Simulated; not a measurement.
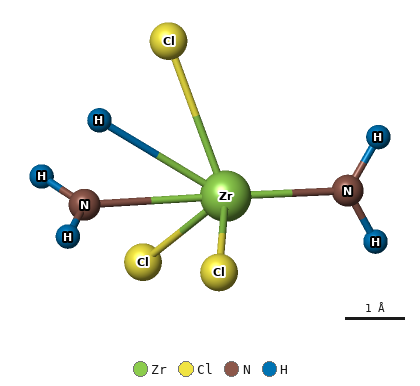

Fig. 1: The starting structure (ball-and-stick view, seen at a tilt). Sticks mark near contacts. Bond lengths as drawn: Cl–Zr 2.52 to 2.87 Å, H–N 1.06 Å, H–Zr 2.61 Å and N–Zr 2.21 to 2.51 Å.

# ZrN$_{2}$H$_{5}$Cl$_{3}$: geometry relaxation

- system: ZrN$_{2}$H$_{5}$Cl$_{3}$
- method: RKS revPBE/def2-SVP

The input holds or restrains some coordinates. It belongs to a series of runs on one base structure; here: pulled along the bonds that form and break, towards end A.

Log
```
The last accepted step is kept in [file] (removed where the run ends without a failure and the disk answers)
Engine: dft, aarch64-unknown-linux-gnu
Functional definition: revPBE
  parameter kappa = 1.245
  parameter beta = 0.06672455060314922
  exchange = pbe_x(kappa = kappa, mu = beta*pi^2/3)
  correlation = pbe_c(beta = beta)
1497 factors; their error is unknown
mean field evaluation 1: about -41876.7324 eV, gradient 8.7e1 eV
mean field evaluation 2: about -41598.5841 eV, gradient 2.6e2 eV
mean field evaluation 4: about -41880.4825 eV, gradient 7.1e1 eV
mean field evaluation 8: about -41893.6028 eV, gradient 5.4e-1 eV
mean field evaluation 16: about -41893.5330 eV, gradient 4.2e-4 eV
mean field -41893.53297777 eV, -1539.5589404765 hartree, gradient 7.7e-5 eV, S^2 0.000000; 0 other end points of the search recorded, 0 dependent functions left out
the calculation of the forces begins
reference -41893.53309121 eV, -1539.5589446454 hartree; 41, 41 occupied and 97, 97 virtual orbitals, 1497 factors
relax step   1: F+E_penalty+E_count = -41893.53297777 eV  Δ(F+E_penalty+E_count) = +0.000e0 eV  max|allowed force component| = 3.582e0 eV/Å  E_restraint = 25.02626103 eV  max|allowed force component, restraints' pulls added| = 2.386e1 eV/Å  Δτ_max = 0.0000 Å  (34 SCF iters, accepted)
  distance Zr 0 - N 7 = 2.5101 Å
  distance H 10 - Cl 1 = 1.8170 Å
  distance Zr 0 - Cl 1 = 2.8700 Å
  distance H 10 - N 7 = 1.4711 Å
these checks for a lower state are left out or cut short: starts, cluster_reference, orbital_swaps, neighbouring_geometries, increment
1497 factors; their error is unknown
mean field -41894.11741457 eV, -1539.5804181326 hartree, gradient 1.3e-5 eV, S^2 0.000000; 0 other end points of the search recorded, 0 dependent functions left out
the calculation of the forces begins
reference -41894.11752698 eV, -1539.5804222636 hartree; 41, 41 occupied and 97, 97 virtual orbitals, 1497 factors
relax step   2: F+E_penalty+E_count = -41894.11741457 eV  Δ(F+E_penalty+E_count) = -5.844e-1 eV  max|allowed force component| = 4.048e0 eV/Å  E_restraint = 10.74467777 eV  max|allowed force component, restraints' pulls added| = 1.605e1 eV/Å  Δτ_max = 0.1981 Å  (37 SCF iters, accepted)
  distance Zr 0 - N 7 = 2.7867 Å
  distance H 10 - Cl 1 = 2.1049 Å
  distance Zr 0 - Cl 1 = 2.7937 Å
  distance H 10 - N 7 = 1.2513 Å
these checks for a lower state are left out or cut short: starts, cluster_reference, orbital_swaps, neighbouring_geometries, increment
1497 factors; their error is unknown
mean field evaluation 32: about -41894.8084 eV, gradient 1.2e-2 eV
mean field -41894.73893032 eV, -1539.6032584153 hartree, gradient 2.1e-5 eV, S^2 0.000000; 0 other end points of the search recorded, 0 dependent functions left out
the calculation of the forces begins
reference -41894.73904141 eV, -1539.6032624979 hartree; 41, 41 occupied and 97, 97 virtual orbitals, 1497 factors
relax step   3: F+E_penalty+E_count = -41894.73893032 eV  Δ(F+E_penalty+E_count) = -6.215e-1 eV  max|allowed force component| = 4.245e0 eV/Å  E_restraint = 3.18240010 eV  max|allowed force component, restraints' pulls added| = 6.637e0 eV/Å  Δτ_max = 0.1916 Å  (38 SCF iters, accepted)
  distance Zr 0 - N 7 = 3.0192 Å
  distance H 10 - Cl 1 = 2.3764 Å
  distance Zr 0 - Cl 1 = 2.6680 Å
  distance H 10 - N 7 = 1.0550 Å
these checks for a lower state are left out or cut short: starts, cluster_reference, orbital_swaps, neighbouring_geometries, increment
1497 factors; their error is unknown
mean field -41895.69120914 eV, -1539.6382540165 hartree, gradient 1.6e-5 eV, S^2 0.000000; 0 other end points of the search recorded, 0 dependent functions left out
the calculation of the forces begins
reference -41895.69131996 eV, -1539.6382580891 hartree; 41, 41 occupied and 97, 97 virtual orbitals, 1497 factors
relax step   4: F+E_penalty+E_count = -41895.69120914 eV  Δ(F+E_penalty+E_count) = -9.523e-1 eV  max|allowed force component| = 3.777e0 eV/Å  E_restraint = 0.47421021 eV  max|allowed force component, restraints' pulls added| = 3.180e0 eV/Å  Δτ_max = 0.1946 Å  (37 SCF iters, accepted)
  distance Zr 0 - N 7 = 3.2382 Å
  distance H 10 - Cl 1 = 2.5474 Å
  distance Zr 0 - Cl 1 = 2.5359 Å
  distance H 10 - N 7 = 1.0232 Å
these checks for a lower state are left out or cut short: starts, cluster_reference, orbital_swaps, neighbouring_geometries, increment
1497 factors; their error is unknown
mean field -41896.52939634 eV, -1539.6690568278 hartree, gradient 1.4e-5 eV, S^2 0.000000; 0 other end points of the search recorded, 0 dependent functions left out
the calculation of the forces begins
reference -41896.52950749 eV, -1539.6690609127 hartree; 41, 41 occupied and 97, 97 virtual orbitals, 1497 factors
relax step   5: F+E_penalty+E_count = -41896.52939634 eV  Δ(F+E_penalty+E_count) = -8.382e-1 eV  max|allowed force component| = 1.557e0 eV/Å  E_restraint = 0.05303558 eV  max|allowed force component, restraints' pulls added| = 1.218e0 eV/Å  Δτ_max = 0.1948 Å  (38 SCF iters, accepted)
  distance Zr 0 - N 7 = 3.3623 Å
  distance H 10 - Cl 1 = 2.5858 Å
  distance Zr 0 - Cl 1 = 2.4963 Å
  distance H 10 - N 7 = 1.0388 Å
these checks for a lower state are left out or cut short: starts, cluster_reference, orbital_swaps, neighbouring_geometries, increment
1497 factors; their error is unknown
mean field -41896.85425946 eV, -1539.6809953273 hartree, gradient 1.4e-5 eV, S^2 0.000000; 0 other end points of the search recorded, 0 dependent functions left out
the calculation of the forces begins
reference -41896.85437321 eV, -1539.6809995074 hartree; 41, 41 occupied and 97, 97 virtual orbitals, 1497 factors
relax step   6: F+E_penalty+E_count = -41896.85425946 eV  Δ(F+E_penalty+E_count) = -3.249e-1 eV  max|allowed force component| = 1.153e0 eV/Å  E_restraint = 0.02941203 eV  max|allowed force component, restraints' pulls added| = 6.402e-1 eV/Å  Δτ_max = 0.1999 Å  (38 SCF iters, accepted)
  distance Zr 0 - N 7 = 3.3920 Å
  distance H 10 - Cl 1 = 2.5784 Å
  distance Zr 0 - Cl 1 = 2.4874 Å
  distance H 10 - N 7 = 1.0375 Å
these checks for a lower state are left out or cut short: starts, cluster_reference, orbital_swaps, neighbouring_geometries, increment
1497 factors; their error is unknown
mean field evaluation 64: about -41896.9726 eV, gradient 6.0e-3 eV
mean field -41896.90170220 eV, -1539.6827388159 hartree, gradient 1.3e-5 eV, S^2 0.000000; 0 other end points of the search recorded, 0 dependent functions left out
the calculation of the forces begins
reference -41896.90181630 eV, -1539.6827430091 hartree; 41, 41 occupied and 97, 97 virtual orbitals, 1497 factors
relax step   7: F+E_penalty+E_count = -41896.90170220 eV  Δ(F+E_penalty+E_count) = -4.744e-2 eV  max|allowed force component| = 1.007e0 eV/Å  E_restraint = 0.02500622 eV  max|allowed force component, restraints' pulls added| = 1.001e-1 eV/Å  Δτ_max = 0.1999 Å  (37 SCF iters, accepted)
```

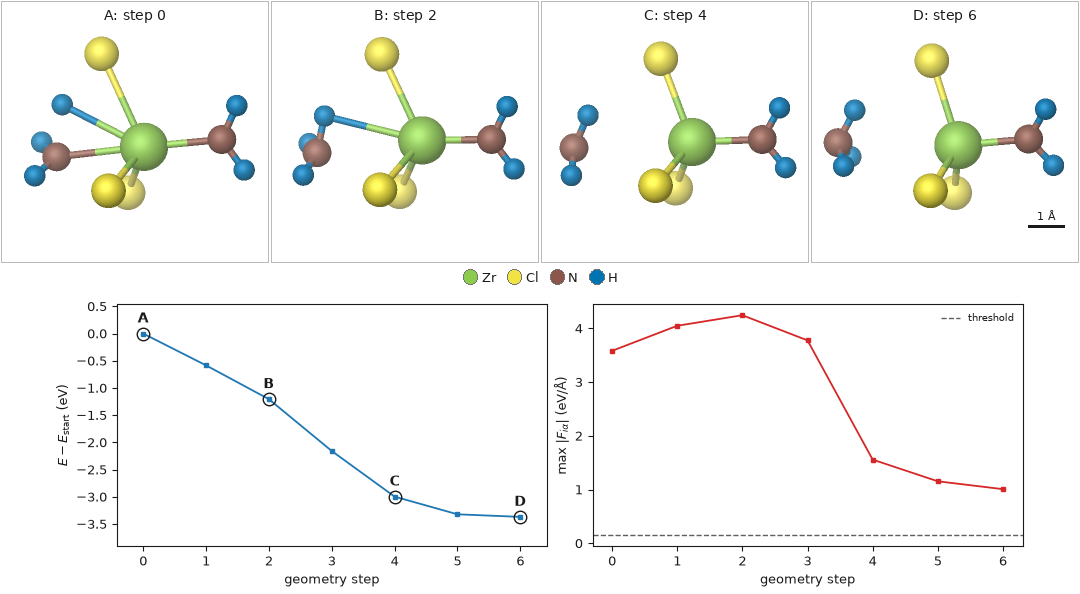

Fig. 2: Frames of the restrained relaxation (ball-and-stick view, seen at a tilt) above the curves, on which the letters mark them (the first geometry is step 0 here and step 1 in the log).

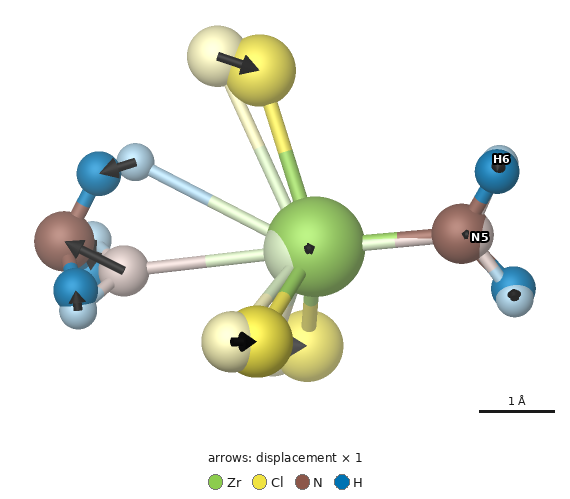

Fig. 3: Start (faint) and end (solid) with the displacements as black arrows, at true length (ball-and-stick view, seen at a tilt). The two geometries are laid on each other by the best rigid fit. Over 6 geometry steps the energy falls by 3.369 eV. Largest force component: 3.6 eV/Å at the start, 1 eV/Å at the end. N8 moves most after the best rigid fit: 0.90 Å. Largest moves by element: N 0.90 Å, Cl 0.60 Å, H 0.52 Å, Zr 0.14 Å. Distances before and after: Zr1–N8 2.510 → 3.408 Å, Zr1–H11 2.615 → 3.081 Å, N8–H11 1.471 → 1.042 Å, Zr1–Cl2 2.870 → 2.484 Å. New bonds form: N8–H11 (1.47 → 1.04 Å). Bonds break: Zr1–N8 (2.51 → 3.41 Å). Among the angles that change: H6–N5–H7 120.0° → 109.0°, Cl2–Zr1–Cl3 109.5° → 119.4°, H9–N8–H10 120.0° → 110.2°. (Atoms are counted from 1 in the order of the input.)

```
  distance Zr 0 - N 7 = 3.4080 Å
  distance H 10 - Cl 1 = 2.5757 Å
  distance Zr 0 - Cl 1 = 2.4841 Å
  distance H 10 - N 7 = 1.0416 Å
1497 factors; their error is unknown
mean field -41896.90170220 eV, -1539.6827388159 hartree, gradient 1.4e-5 eV, S^2 0.000000; 1 other end points of the search recorded, 0 dependent functions left out
the calculation of the forces begins
reference -41896.90181630 eV, -1539.6827430091 hartree; 41, 41 occupied and 97, 97 virtual orbitals, 1497 factors
Total energy: -41896.90181630 eV, -1539.6827430091 hartree
Atom 0 at    -0.009810    -0.138796    -0.003353 Å, force    -0.010325    -0.004418     0.996112 eV/Å
Atom 1 at    -0.207044    -0.370320     2.462011 Å, force     0.000929     0.016665    -1.007476 eV/Å
Atom 2 at     2.116617    -0.366287    -1.026784 Å, force    -0.014152     0.001859     0.018362 eV/Å
Atom 3 at    -1.148543     1.704951    -0.983720 Å, force    -0.010619     0.013553     0.021103 eV/Å
Atom 4 at    -1.009997    -1.739683    -0.673433 Å, force    -0.016676    -0.089085     0.062357 eV/Å
Atom 5 at    -1.694261    -2.289911    -0.134931 Å, force     0.036555     0.047257    -0.033967 eV/Å
Atom 6 at    -0.926725    -2.140114    -1.616718 Å, force    -0.010744     0.001713    -0.012135 eV/Å
Atom 7 at     1.558153     2.501051     1.475569 Å, force    -0.383362    -0.336064     0.324741 eV/Å
Atom 8 at     2.329183     1.988225     1.037788 Å, force     0.011576    -0.033001    -0.034013 eV/Å
Atom 9 at     0.949572     2.907635     0.756090 Å, force     0.018085    -0.042781     0.025856 eV/Å
Atom 10 at     1.011455     1.869549     2.097881 Å, force     0.378733     0.424303    -0.360941 eV/Å
Dipole moment:    -0.271285    -0.546243    -0.307813 e Å
```

Trajectory as extended XYZ (Å, eV, eV/Å), 7 frames, from step=1 to step=7
```
11
Properties=species:S:1:pos:R:3:forces:R:3 step=1 energy=-41893.53298
Zr    0.0000    0.0000    0.0000    1.0260   1.0668   0.0750
Cl    0.0000    0.0000    2.8700    0.0478  -0.1687  -1.6714
Cl    2.3764    0.0000   -0.8392   -1.4287  -1.1292  -0.2252
Cl   -1.1869    2.0563   -0.8392    0.2585  -1.5159   0.1639
N    -1.0409   -1.8034   -0.7359    1.0967   1.9260   0.8405
H    -1.5759   -2.4197   -0.0595    0.4600   0.3279  -1.4089
H    -1.0055   -2.0526   -1.7656   -0.4176  -0.2795   1.4415
N     1.3164    1.9852    0.7915   -0.9267  -2.1798   3.5821
H     2.1729    1.8447    1.3999    0.0966   1.1096  -1.7346
H     1.0157    2.9640    0.5173    0.4436  -0.9055   1.2352
H     0.8964    1.3518    2.0511   -0.6562   1.7483  -2.2980
11
Properties=species:S:1:pos:R:3:forces:R:3 step=2 energy=-41894.11742
Zr   -0.0859   -0.1339    0.0294    1.9757   2.5843   0.7018
Cl   -0.0693   -0.1071    2.8229   -0.1650  -0.3758  -2.0794
Cl    2.3559   -0.0130   -0.8398   -1.8419  -1.0630   0.0543
Cl   -1.1827    2.0356   -0.8358    0.3176  -1.8076   0.3355
N    -1.0356   -1.7938   -0.7307    0.3669   0.6603   0.2934
H    -1.5721   -2.4171   -0.0719    0.3359   0.2046  -1.1270
H    -1.0088   -2.0545   -1.7527   -0.3461  -0.2040   1.1998
N     1.3689    2.0775    0.9008   -2.6892  -4.0481   3.2106
H     2.2061    1.8628    1.4034    2.5010   1.2897  -0.9315
H     1.0228    2.9772    0.5326    0.3763  -0.0035   1.1956
H     0.9692    1.4926    1.9322   -0.8311   2.7631  -2.8532
11
Properties=species:S:1:pos:R:3:forces:R:3 step=3 energy=-41894.73893
Zr   -0.1518   -0.2425    0.0672    2.8965   4.2447   1.2133
Cl   -0.1385   -0.2195    2.7351   -0.2386  -0.4014  -2.0552
Cl    2.3168   -0.0320   -0.8348   -1.9778  -1.0337   0.2348
Cl   -1.1762    1.9984   -0.8272    0.3053  -1.9329   0.4477
N    -1.0378   -1.7966   -0.7304   -0.3505  -0.5911  -0.2815
H    -1.5704   -2.4185   -0.0873    0.0693  -0.1067  -0.7636
H    -1.0147   -2.0591   -1.7382   -0.3037  -0.2596   0.6833
N     1.4146    2.1601    1.0104   -2.2441  -2.7640   1.4014
H     2.2796    1.8889    1.3939    3.1286   1.1235  -0.9948
H     1.0298    2.9886    0.5526    0.5234   0.0860   0.7962
H     1.0173    1.6585    1.8492   -1.8085   1.6353  -0.6816
11
Properties=species:S:1:pos:R:3:forces:R:3 step=4 energy=-41895.69121
Zr   -0.1681   -0.2801    0.0697    2.5431   3.7766   0.9596
Cl   -0.1995   -0.3328    2.6048   -0.1936  -0.2806  -1.5027
Cl    2.2175   -0.0911   -0.8223   -1.6383  -0.7840   0.2661
Cl   -1.1645    1.8995   -0.8052    0.2148  -1.5920   0.3715
N    -1.0519   -1.8191   -0.7394   -0.2865  -0.4229  -0.0441
H    -1.5804   -2.4390   -0.1119   -0.1695  -0.3659  -0.4092
H    -1.0325   -2.0825   -1.7289   -0.2567  -0.3758  -0.0088
N     1.4780    2.2985    1.1316    0.0320  -2.4047   1.7142
H     2.4154    1.9465    1.3479    0.4115   1.2310  -1.3195
H     1.0666    3.0254    0.5646    0.4229   0.2223   0.0536
H     0.9879    1.8010    1.8794   -1.0797   0.9961  -0.0807
11
Properties=species:S:1:pos:R:3:forces:R:3 step=5 energy=-41896.52940
Zr   -0.1245   -0.2339    0.0279    0.9392   1.5575   1.3070
Cl   -0.2185   -0.3715    2.5186   -0.1071  -0.1458  -1.1649
Cl    2.1117   -0.1614   -0.8197   -0.3413  -0.4062  -0.1302
Cl   -1.1607    1.7874   -0.7883   -0.0681  -0.5305  -0.0057
N    -1.0500   -1.8146   -0.7365   -0.1283  -0.1762   0.0607
H    -1.5888   -2.4591   -0.1435   -0.0830  -0.1495  -0.1808
H    -1.0536   -2.1069   -1.7178   -0.1133  -0.1930  -0.0936
N     1.5322    2.4092    1.2824    0.1394  -1.0055   1.0561
H     2.4891    1.9908    1.2740   -1.0146   0.8302  -0.6570
H     1.1089    3.0132    0.5629    0.5582  -0.6048   0.3344
H     0.9228    1.8730    1.9306    0.2189   0.8239  -0.5260
11
Properties=species:S:1:pos:R:3:forces:R:3 step=6 energy=-41896.85426
Zr   -0.0343   -0.1497   -0.0064    0.0589   0.1713   1.1535
Cl   -0.2129   -0.3779    2.4641    0.0031  -0.0163  -1.1118
Cl    2.1532   -0.3271   -0.9234   -0.1139  -0.0132  -0.0536
Cl   -1.2328    1.7352   -0.8599    0.0923  -0.1698  -0.0252
N    -1.0035   -1.7624   -0.7014   -0.0408   0.0186   0.0594
H    -1.5734   -2.3891   -0.1168    0.0012   0.0021  -0.0176
H    -1.0644   -2.0722   -1.6793    0.0220  -0.0167  -0.0250
N     1.5413    2.4933    1.4213   -0.0201  -0.4728   0.3879
H     2.4055    1.9717    1.2027   -0.3980   0.2770  -0.1905
H     1.0798    2.9115    0.6044    0.1430  -0.2507   0.1065
H     0.9101    1.8931    1.9850    0.2521   0.4705  -0.2836
11
Properties=species:S:1:pos:R:3:forces:R:3 step=7 energy=-41896.90170
Zr   -0.0098   -0.1388   -0.0034   -0.0103  -0.0044   0.9961
Cl   -0.2070   -0.3703    2.4620    0.0009   0.0167  -1.0075
Cl    2.1166   -0.3663   -1.0268   -0.0142   0.0019   0.0184
Cl   -1.1485    1.7050   -0.9837   -0.0106   0.0136   0.0211
N    -1.0100   -1.7397   -0.6734   -0.0167  -0.0891   0.0624
H    -1.6943   -2.2899   -0.1349    0.0366   0.0473  -0.0340
H    -0.9267   -2.1401   -1.6167   -0.0107   0.0017  -0.0121
N     1.5582    2.5011    1.4756   -0.3834  -0.3361   0.3247
H     2.3292    1.9882    1.0378    0.0116  -0.0330  -0.0340
H     0.9496    2.9076    0.7561    0.0181  -0.0428   0.0259
H     1.0115    1.8695    2.0979    0.3787   0.4243  -0.3609
```

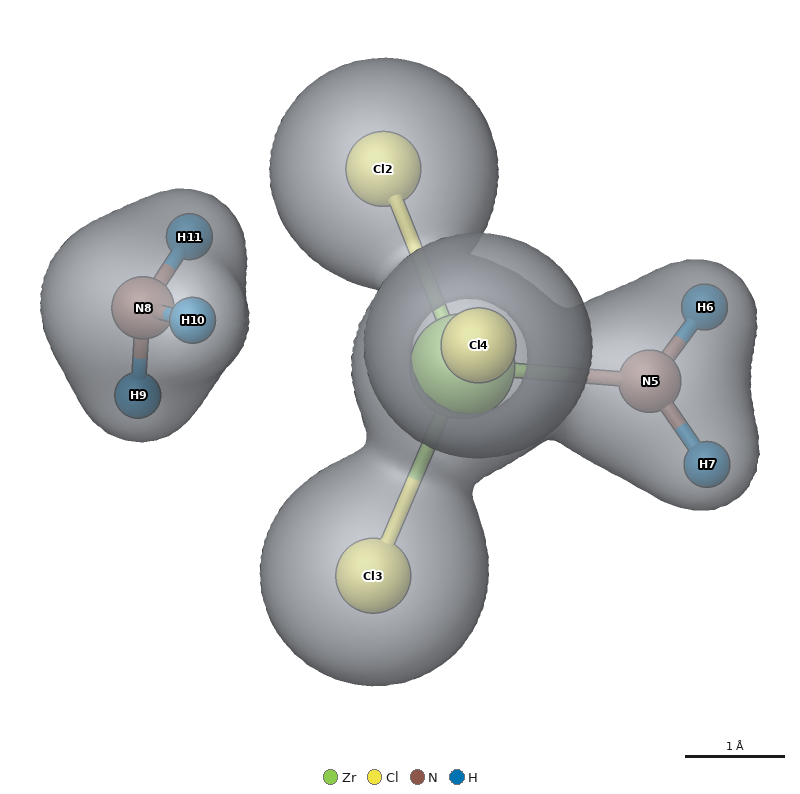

Fig. 4: Isosurface of the total electron density at 0.3 e/Å³ (grey), seen at a tilt. At this value the surface falls into two separate pieces. It is pinched off along the Zr···N (3.41 Å) contacts. On the grid the lowest density along these lines, outside the cores, is 0.06 e/Å³ (Zr···N, 3.41 Å), 0.9 e/Å³ (Zr–N, 2.00 Å), 0.55 e/Å³ (Zr–Cl, 2.37 Å) and 2.2 e/Å³ (N–H, 1.02 Å).

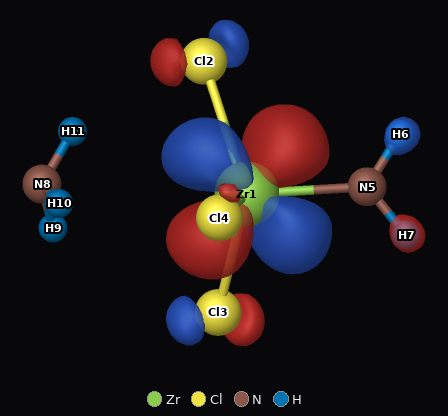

Fig. 5: One frontier orbital at ±0.15 Å⁻³ᐟ² (blue and red are the two phases), seen at a tilt. The LUMO, at −3.20 eV. By Hirshfeld shares it lies mainly on Zr1 (70 %).

This output came from the following input.

Input
```yaml
crystal:
  periodic: [false, false, false]
  atoms:
    - { symbol: Zr, position_ang: [0.0, 0.0, 0.0] }
    - { symbol: Cl, position_ang: [0.0, 0.0, 2.87] }
    - { symbol: Cl, position_ang: [2.3764, 0.0, -0.8392] }
    - { symbol: Cl, position_ang: [-1.1869, 2.0563, -0.8392] }
    - { symbol: "N", position_ang: [-1.0409, -1.8034, -0.7359] }
    - { symbol: H, position_ang: [-1.5759, -2.4197, -0.0595] }
    - { symbol: H, position_ang: [-1.0055, -2.0526, -1.7656] }
    - { symbol: "N", position_ang: [1.3164, 1.9852, 0.7915] }
    - { symbol: H, position_ang: [2.1729, 1.8447, 1.3999] }
    - { symbol: H, position_ang: [1.0157, 2.964, 0.5173] }
    - { symbol: H, position_ang: [0.8964, 1.3518, 2.0511] }
basis:
  gaussian: { orbitals: def2-SVP }
hamiltonian:
  xc: revpbe
relax:
  f_tol: 0.15
  max_steps: 25
  restrain:
    - { distance: [0, 7], at: 3.41, k: 30.0 }
    - { distance: [10, 1], at: 2.57, k: 30.0 }
    - { distance: [0, 1], at: 2.52, k: 30.0 }
    - { distance: [10, 7], at: 1.06, k: 30.0 }
output:
  orbitals: {}
```

Launched with:
```bash
dft run input.yaml --threads 4 --pin off --max-ram 5120MiB --backend cpu --events-out ev --progress --plain --runs-dir out
```

Key numbers

| quantity | value |
| --- | --- |
| outcome | converged under the restraints of the input |
| total energy | −41896.9018 eV |
| mean-field energy | −41896.9018 eV |
| largest force (length of the vector) at the end, held atoms and coordinates included | 1.008 eV/Å |
| hardware | 4 threads of Arm Neoverse V2, 24 GiB of memory available, shared host |
| wall time | 15 s (CPU time 58 s) |
| peak memory | 0.22 GiB |
